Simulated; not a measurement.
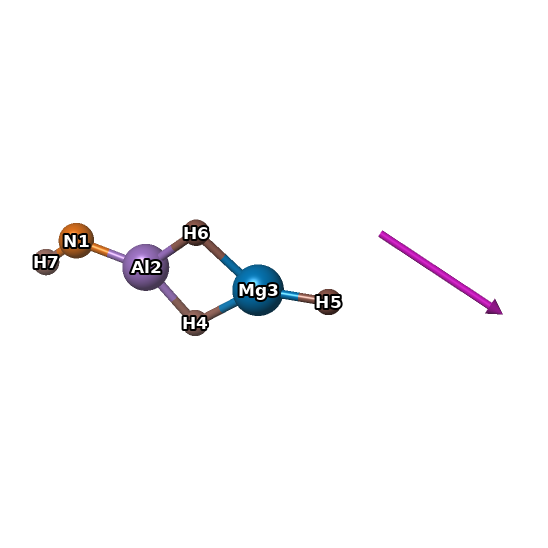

The arrow beside the molecule shows the direction of the dipole moment, from the negative to the positive end (its length means nothing). The computed structure is the end point of a PBE-D4/def2-SVP optimisation. No frequency run is at hand to confirm it as a minimum. Level of theory: RKS PBE-D4/def2-SVP.

How large is the dipole moment?

3.25 D; it points from the side of H7 to the side of H5 (the outermost atoms at the two ends).

The run behind this (7 atoms in its input) needed 24 s of wall time on 2 threads of Arm Neoverse V2. The host was shared with other jobs. The program was a development build.
